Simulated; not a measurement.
**NaMgCu (element-swapped structure): how the settings move a single-point run**

Question: which choices in the input matter for NaMgCu (element-swapped structure)?

Method: reference: DFT PBE, plane waves, PAW, scalar-relativistic, no spin polarisation.

### 1 Starting point

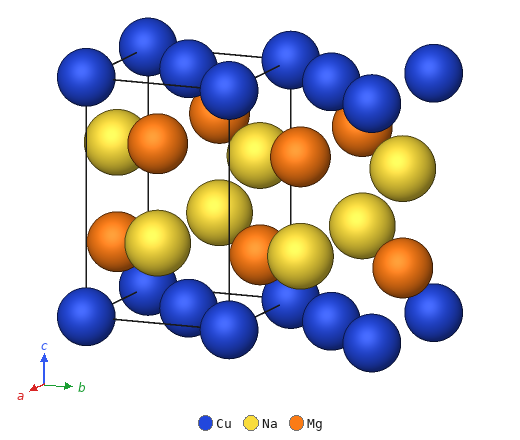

Start, viewed slightly off an axis; copper blue, sodium yellow, magnesium orange. 1×2×1 cells are drawn. Atoms on the faces are drawn again on the opposite ones.

As a file:

```cif
data_structure
_symmetry_space_group_name_H-M 'P4/nmm:1'
_symmetry_Int_Tables_number 129
_cell_length_a 3.9518
_cell_length_b 3.9518
_cell_length_c 6.2236
_cell_angle_alpha 90.000
_cell_angle_beta 90.000
_cell_angle_gamma 90.000
_cell_volume 97.19
loop_
_atom_site_label
_atom_site_type_symbol
_atom_site_symmetry_multiplicity
_atom_site_Wyckoff_symbol
_atom_site_fract_x
_atom_site_fract_y
_atom_site_fract_z
_atom_site_occupancy
Cu1 Cu 2 a 0.00000 0.00000 0.00000 1
Na1 Na 2 c 0.50000 0.00000 0.66500 1
Mg1 Mg 2 c 0.50000 0.00000 0.25000 1
```

### 2 The reference run

File input.yaml:

```yaml
crystal:
  lattice:
    - [3.951835, 0.0, 0.0]
    - [0.0, 3.951835, 0.0]
    - [0.0, 0.0, 6.223566]
  atoms:
    - { symbol: Cu, position: [0.0, 0.0, 0.0] }
    - { symbol: Cu, position: [0.5, 0.5, 0.0] }
    - { symbol: Na, position: [0.5, 0.0, 0.665] }
    - { symbol: Na, position: [0.0, 0.5, 0.335] }
    - { symbol: Mg, position: [0.5, 0.0, 0.25] }
    - { symbol: Mg, position: [0.0, 0.5, 0.75] }
  symmetry: { tolerance: 0.0003 }
kpoints:
  mp_grid: { grid: [5, 5, 3], shift: [0, 0, 0] }
magnetization:
  spin_polarized: false
scf:
  occupations: { method: fermi_dirac }
hamiltonian:
  pseudopotentials: { kind: paw }
  xc: pbe
basis:
  ecutwfc: 420
output:
  forces: true
  stress: true
  eigenvalues: true
```

The run is started by

```
> dft run input.yaml --threads 1 --pin off --max-ram 2560MiB --backend cpu --events-out ev --progress --plain --runs-dir out
```

Standard output (excerpt; [...] marks lines left out):

```text
Warning: RAYON_NUM_THREADS=1 ignored (pool sized by the plan → 1); use --threads N
[...]
Pseudopotentials: kind: paw
Pseudopotential: Cu, paw, valence charge 19, recommended cutoff 420 eV (normal), Cu.paw
Pseudopotential: Na, paw, valence charge 9, recommended cutoff 420 eV (normal), Na.paw
Pseudopotential: Mg, paw, valence charge 10, recommended cutoff 420 eV (normal), Mg.paw
Functional definition: PBE
[...]
Crystal: 6 atoms, lattice volume = 97.193 Å³
Basis set: ecut = 420 eV, 1909 PW (Γ), exchange–correlation on 54×54×90 points (8 copies of the dense FFT grid, shifted against one another)
Bands: 46, of which v1, the nominal top of the filled ones, is band 38 counted from 1 (37 counted from 0)
Symmetry: 16 space group operations
Space group: P4/nmm (ITA 129), of the structure as read, at distance tolerance 1.4e-3 Å
k-points: 12 of 75
[...]
SCF iter   1: F=—  HF=-20068.098051 eV  |F-HF|=—  |Δ(HF+E_count)|=         —  Δρ=2.46e-3  dr2=1.41e-2  ethr=1.77e-3  ⟨swp⟩=7.9  Hψ=2125  notcnv=0  defer=6
[...]
SCF iter   8: F=-20068.095839 eV  HF=-20068.095839 eV  |F-HF|=2.22e-8  |Δ(HF+E_count)|=   2.12e-8  Δρ=5.76e-6  dr2=4.31e-8  ethr=1.32e-10  ⟨swp⟩=7.6  Hψ=2187  notcnv=0
[...]
SCF converged after 8 iterations
Free energy (F): -20068.095839 eV
[...]
E sigma→0 (E₀):  -20068.069859 eV
Entropy (-TS):   -0.051962 eV (-8.660 meV/atom)
Fermi energy:    9.122693 eV
[...]
--- Forces (eV/Å), atoms counted from 1 ---
  atom   1  Cu     0.00000000     0.00000000    -0.00000000
  atom   2  Cu     0.00000000     0.00000000    -0.00000000
  atom   3  Na     0.00000000     0.00000000     0.61388969
  atom   4  Na     0.00000000     0.00000000    -0.61388969
  atom   5  Mg     0.00000000     0.00000000    -0.50224136
  atom   6  Mg     0.00000000     0.00000000     0.50224136
[...]
--- Stress (GPa, compression-positive) ---
       14.228431       0.000000       0.000000
        0.000000      14.228431       0.000000
        0.000000       0.000000      17.707421
  P = ⅓ Tr σ = 15.3881 GPa (153.881 kbar)
--- Band table (eV; the first three rows and the last of 12) ---
[...]
```

Wall time 1.9 s (1 thread of an x86-64 CPU, shared host); peak memory 0.4 GiB.

### 3 Variant: starting moments, spin_polarized true, xc rpbe

File input.yaml:

```yaml
crystal:
  lattice:
    - [3.951835, 0.0, 0.0]
    - [0.0, 3.951835, 0.0]
    - [0.0, 0.0, 6.223566]
  atoms:
    - { symbol: Cu, position: [0.0, 0.0, 0.0], spin: -4.0 }
    - { symbol: Cu, position: [0.5, 0.5, 0.0], spin: 0.5 }
    - { symbol: Na, position: [0.5, 0.0, 0.665], spin: -2.0 }
    - { symbol: Na, position: [0.0, 0.5, 0.335], spin: 1.0 }
    - { symbol: Mg, position: [0.5, 0.0, 0.25], spin: 2.0 }
    - { symbol: Mg, position: [0.0, 0.5, 0.75], spin: 1.0 }
  symmetry: { tolerance: 0.0003 }
kpoints:
  mp_grid: { grid: [5, 5, 3], shift: [0, 0, 0] }
magnetization:
  spin_polarized: true
scf:
  occupations: { method: fermi_dirac }
hamiltonian:
  pseudopotentials: { kind: paw }
  xc: rpbe
basis:
  ecutwfc: 420
output:
  forces: true
  stress: true
  eigenvalues: true
```

The run is started by

```
> dft run input.yaml --threads 1 --pin off --max-ram 2560MiB --backend cpu --events-out ev --progress --plain --runs-dir out
```

Standard output (excerpt; [...] marks lines left out):

```text
Warning: RAYON_NUM_THREADS=1 ignored (pool sized by the plan → 1); use --threads N
[...]
[... 4 set-up lines as earlier in the session ...]
Functional definition: RPBE
[...]
Crystal: 6 atoms, lattice volume = 97.193 Å³
Basis set: ecut = 420 eV, 1909 PW (Γ), exchange–correlation on 54×54×90 points (8 copies of the dense FFT grid, shifted against one another)
Bands: 52, of which v1, the nominal top of the filled ones, is band 38 counted from 1 (37 counted from 0)
Symmetry: 4 space group operations
Space group: Pmm2 (ITA 25), of the structure as read, at distance tolerance 1.4e-3 Å
Magnetic group: BNS 25.57 (UNI 155), of the structure as read, at distance tolerance 1.4e-3 Å
k-points: 18 of 75 (time reversal used)
[...]
Starting moments: Σ|m| = 10.5 μB on 6 of 6 sites
[...]
WARN: the starting moments were not kept: the SCF closed with an absolute magnetisation of 1.1e-5 μB, where they sum to 10.5 μB in size (6 sites). That is at most 0.1 of that sum. Measured as dr2_m measures the in/out step, that magnetisation stands 1.1e-11 eV from none, at or under the [...]
Spin contamination: 0.0000 ħ² per cell (⟨S²⟩ above its minimum at these occupations)
Per-site moments (μB) at R_I (Å): [(3.8677744640613935e-7, 1.0374230112733054), (-2.2980374151210916e-7, 1.0374230112733054), (2.6688871156744178e-8, 1.065396704625), (3.491719592357869e-9, 1.0653967046250001), (-1.3496078490009164e-7, 1.0374230112733054), (5.933063930344891e-9, [...]
Free energy (F): -20089.111404 eV
[...]
E sigma→0 (E₀):  -20089.086293 eV
Entropy (-TS):   -0.050223 eV (-8.371 meV/atom)
Fermi energy:    9.269902 eV
[...]
--- Forces (eV/Å), atoms counted from 1 ---
  atom   1  Cu     0.00000000     0.00000000     0.00000004
  atom   2  Cu     0.00000000     0.00000000     0.00000006
  atom   3  Na     0.00000000     0.00000000     0.57028408
  atom   4  Na     0.00000000     0.00000000    -0.57028404
  atom   5  Mg     0.00000000     0.00000000    -0.39459679
  atom   6  Mg     0.00000000     0.00000000     0.39459682
[...]
--- Stress (GPa, compression-positive) ---
       16.781392       0.000000       0.000000
        0.000000      16.781392       0.000000
        0.000000       0.000000      20.311201
  P = ⅓ Tr σ = 17.9580 GPa (179.580 kbar)
--- Band table (eV; the first three rows and the last of 36) ---
[...]
```

Run time: 21 s. Hardware: 1 thread of an x86-64 CPU, shared host; peak memory 0.48 GiB.

After a change of functional the difference of the totals has no physical meaning; the pressure goes from 15.4 to 18.0 GPa and the largest force goes from 0.61 to 0.57 eV/Å. The spin polarisation changed too. Cost: 19 SCF cycles against 8, 21 s against 1.9 s.

### 4 Changing settings: mp_grid.grid [4, 4, 2], xc rpbe

Edit input.yaml of step 2 so:

```diff
@@ -14,3 +14,3 @@
 kpoints:
-  mp_grid: { grid: [5, 5, 3], shift: [0, 0, 0] }
+  mp_grid: { grid: [4, 4, 2], shift: [0, 0, 0] }
 magnetization:
@@ -21,3 +21,3 @@
   pseudopotentials: { kind: paw }
-  xc: pbe
+  xc: rpbe
 basis:
@@ -28 +28,5 @@
   eigenvalues: true
+  write_density: true
+  write_potential: true
+  elf: true
+  volumetric_format: npy
```

The run is started by

```
> dft run input.yaml --threads 1 --pin off --max-ram 2560MiB --backend cpu --events-out ev --progress --plain --runs-dir out
```

Standard output:

```text
Warning: RAYON_NUM_THREADS=1 ignored (pool sized by the plan → 1); use --threads N
Engine: dft, x86_64-unknown-linux-gnu
[... 5 set-up lines as earlier in the session ...]
  parameter kappa = 0.804
  parameter beta = 0.06672455060314922
  exchange = rpbe_x(kappa = kappa, mu = beta*pi^2/3)
  correlation = pbe_c(beta = beta)
Crystal: 6 atoms, lattice volume = 97.193 Å³
Basis set: ecut = 420 eV, 1909 PW (Γ), exchange–correlation on 54×54×90 points (8 copies of the dense FFT grid, shifted against one another)
Bands: 46, of which v1, the nominal top of the filled ones, is band 38 counted from 1 (37 counted from 0)
[... 2 set-up lines as earlier in the session ...]
k-points: 12 of 32
Non-local potential: Cu, projectors of the file, l = 0: 3, l = 1: 2, l = 2: 3, l = 3: 1
Non-local potential: Na, projectors of the file, l = 0: 3, l = 1: 2, l = 2: 1
Non-local potential: Mg, projectors of the file, l = 0: 3, l = 1: 2, l = 2: 1
PAW form: soft (Blöchl's): semilocal exchange-correlation on the pseudo side does not see the compensation charge
PAW frozen core: Cu, regenerated for the run's functional, and the local potential with it (the file was generated under x = pbe(κ = 0.804, μ = 0.2195149727645171), c = pbe(β = 0.06672455060314922))
PAW frozen core: Na, regenerated for the run's functional, and the local potential with it (the file was generated under x = pbe(κ = 0.804, μ = 0.2195149727645171), c = pbe(β = 0.06672455060314922))
PAW frozen core: Mg, regenerated for the run's functional, and the local potential with it (the file was generated under x = pbe(κ = 0.804, μ = 0.2195149727645171), c = pbe(β = 0.06672455060314922))
PAW one-centre angular grid: Cu, 590 points (default); XC on 64 Gauss nodes
PAW one-centre angular grid: Na, 110 points (default); XC on 64 Gauss nodes
PAW one-centre angular grid: Mg, 110 points (default); XC on 64 Gauss nodes
Initial density: superposition of atomic densities (neutral atoms: chi_scale 0, normalization atom), corrected by the library's trained network
Initial wavefunctions: pseudopotential atomic-orbital guess
Functional: x = rpbe, c = pbe(β = 0.06672455060314922)
SCF iter   1: F=—  HF=-20089.109112 eV  |F-HF|=—  |Δ(HF+E_count)|=         —  Δρ=8.80e-3  dr2=1.10e-1  ethr=1.77e-3  ⟨swp⟩=6.9  Hψ=2042  notcnv=0  defer=6
preconditioner: auto → Kerker (q_TF=auto, 2.619 Å⁻¹)  [metal: Δε(μ)=0.282 eV  Ē_g=7.156 eV  σ=0.100 eV  W_gap=0.49  n_scr=36 (ndim 8)  ℏωp=19.9 eV  f_vac=0.000  D(μ)=2.34/eV (n_scr^D=16)]
SCF iter   2: F=—  HF=-20089.102474 eV  |F-HF|=—  |Δ(HF+E_count)|=   6.64e-3  Δρ=7.01e-3  dr2=4.05e-2  ethr=1.44e-4  ⟨swp⟩=2.0  Hψ=893  notcnv=0  defer=10
SCF iter   3: F=—  HF=-20089.093929 eV  |F-HF|=—  |Δ(HF+E_count)|=   8.55e-3  Δρ=2.23e-3  dr2=2.58e-2  ethr=5.33e-5  ⟨swp⟩=2.0  Hψ=751  notcnv=0  defer=10
SCF iter   4: F=—  HF=-20089.089358 eV  |F-HF|=—  |Δ(HF+E_count)|=   4.57e-3  Δρ=9.28e-4  dr2=4.69e-3  ethr=3.39e-5  ⟨swp⟩=1.7  Hψ=556  notcnv=0  defer=10
SCF iter   5: F=—  HF=-20089.088318 eV  |F-HF|=—  |Δ(HF+E_count)|=   1.04e-3  Δρ=4.02e-4  dr2=2.04e-4  ethr=6.17e-6  ⟨swp⟩=1.7  Hψ=658  notcnv=0  defer=10
SCF iter   6: F=—  HF=-20089.088264 eV  |F-HF|=—  |Δ(HF+E_count)|=   5.42e-5  Δρ=9.00e-5  dr2=1.12e-5  ethr=2.69e-7  ⟨swp⟩=2.2  Hψ=839  notcnv=0  defer=11
SCF iter   7: F=—  HF=-20089.088249 eV  |F-HF|=—  |Δ(HF+E_count)|=   1.52e-5  Δρ=4.92e-5  dr2=2.42e-6  ethr=1.48e-8  ⟨swp⟩=2.1  Hψ=813  notcnv=0  defer=11
SCF iter   8: F=—  HF=-20089.088249 eV  |F-HF|=—  |Δ(HF+E_count)|=   2.30e-7  Δρ=1.50e-5  dr2=2.62e-7  ethr=3.18e-9  ⟨swp⟩=2.1  Hψ=931  notcnv=0  defer=11
SCF iter   9: F=-20089.088249 eV  HF=-20089.088249 eV  |F-HF|=6.81e-9  |Δ(HF+E_count)|=   2.03e-9  Δρ=3.25e-6  dr2=1.74e-8  ethr=1.32e-10  ⟨swp⟩=11.2  Hψ=3656  notcnv=0
SCF 1 converged in 9 iterations: F = -20089.088249 eV  dr2 = 1.74e-8
SCF converged after 9 iterations
Free energy (F): -20089.088249 eV
Harris-Foulkes:  -20089.088249 eV  (|F-HF|=6.81e-9)
Internal energy: -20089.004996 eV  (E = F + TS)
E sigma→0 (E₀):  -20089.046622 eV
Entropy (-TS):   -0.083253 eV (-13.876 meV/atom)
Fermi energy:    9.169509 eV
--- Per-component energies (eV) ---
  E_band       = -1996.510989
  E_kinetic    = 1000.441421
  E_local      = -17095.233188  (includes V_loc(G=0)·N_el)
  E_nonlocal   = 1201.186881
  E_hartree    = 7169.020506
  E_xc         = -318.334112
  E_vxc        = -409.319524  (∫ρ·V_xc dr)
  E_paw        = -4455.392179  (= ΣΔE_a)
  E_vpaw       = -1031.623178  (= ΣTr[D̂ρ^β])
  E_aug_tail   = 0.000540  (compensation charges beyond the density's cutoff)
  E_ewald      = -7590.509221
  E_core_change = -0.185644  (= ΣΔE_core)
  E_smearing   = -0.083253  (= −TS)
  E_closure    = -0.000000  (closes the sum)
  Σ components = -20089.088249   (vs F -20089.088249, Δ=0.00e0)
--- Forces (eV/Å), atoms counted from 1 ---
  atom   1  Cu     0.00000000     0.00000000     0.00000000
  atom   2  Cu     0.00000000     0.00000000     0.00000000
  atom   3  Na     0.00000000     0.00000000     0.64204720
  atom   4  Na     0.00000000     0.00000000    -0.64204720
  atom   5  Mg     0.00000000     0.00000000    -0.61528496
  atom   6  Mg     0.00000000     0.00000000     0.61528496
  max |Σ_I F_I| component: 1.11e-16 eV/Å
--- Stress (GPa, compression-positive) ---
       16.398499       0.000000       0.000000
        0.000000      16.398499       0.000000
        0.000000       0.000000      22.294427
  P = ⅓ Tr σ = 18.3638 GPa (183.638 kbar)
--- Band table (eV; the first three rows and the last of 12) ---
  k-point 0: bands = ["-103.7500", "-103.7476", "-66.7989", "-66.7989", "-61.1070", "-61.1040", "-61.0199", "-61.0199", "-61.0025", "-61.0025", "-43.2420", "-43.2378", "-33.3814", "-33.3801", "-33.3642", "-33.3642", "-33.3639", "-33.3639", "-15.0478", "-15.0214", "-15.0214", "-15.0185", "-14.9962", "-14.9962", "1.7051", "5.1066", "5.1775", "5.5583", "5.7775", "5.7775", "6.1996", "6.2426", "6.4521", "6.4521", "6.8159", "7.1007", "7.1537", "10.5478", "10.5478", "11.6004", "13.6448", "14.2162", "14.4643", "14.4643", "15.6795", "15.6795"]
  k-point 1: bands = ["-103.7500", "-103.7476", "-66.7989", "-66.7988", "-61.1070", "-61.1040", "-61.0199", "-61.0199", "-61.0025", "-61.0025", "-43.2420", "-43.2378", "-33.3808", "-33.3806", "-33.3641", "-33.3641", "-33.3640", "-33.3640", "-15.0462", "-15.0214", "-15.0214", "-15.0208", "-14.9963", "-14.9963", "2.0723", "3.9056", "5.3016", "5.5587", "5.6560", "5.7726", "5.7726", "6.2685", "6.4523", "6.4523", "6.8158", "7.1537", "10.3619", "10.7507", "10.7507", "11.4276", "12.0858", "12.3401", "13.2070", "13.2070", "15.7363", "16.4813"]
  k-point 2: bands = ["-103.7497", "-103.7480", "-66.7989", "-66.7989", "-61.1066", "-61.1044", "-61.0174", "-61.0174", "-61.0051", "-61.0051", "-43.2412", "-43.2383", "-33.3811", "-33.3802", "-33.3648", "-33.3645", "-33.3641", "-33.3639", "-15.0470", "-15.0377", "-15.0173", "-15.0100", "-15.0037", "-14.9994", "2.3271", "5.2631", "5.4270", "5.6902", "5.7704", "5.8820", "5.9653", "6.1207", "6.3509", "6.6809", "6.7444", "7.2383", "7.4118", "7.6837", "11.3327", "11.3958", "11.5504", "13.3712", "15.0351", "15.4441", "15.9627", "16.5676"]
  k-point 11: bands = ["-103.7488", "-103.7488", "-66.7988", "-66.7988", "-61.1055", "-61.1055", "-61.0215", "-61.0215", "-61.0011", "-61.0011", "-43.2392", "-43.2392", "-33.3804", "-33.3804", "-33.3654", "-33.3654", "-33.3653", "-33.3653", "-15.0400", "-15.0400", "-15.0301", "-15.0301", "-15.0046", "-15.0046", "5.1215", "5.1215", "5.3584", "5.3584", "6.0252", "6.0252", "6.3910", "6.3910", "6.5209", "6.5209", "7.2335", "7.2335", "8.1970", "8.1970", "8.3786", "8.3786", "9.6982", "9.6982", "13.9616", "13.9616", "16.0666", "16.0666"]
```

It took 2.9 s on 1 thread of an x86-64 CPU, shared host; peak memory 0.43 GiB.

Total energies don't compare across a change of functional; the pressure goes from 15.4 to 18.4 GPa and the largest force goes from 0.61 to 0.64 eV/Å. The k-point mesh changed too.

[end of part 1 of 2]
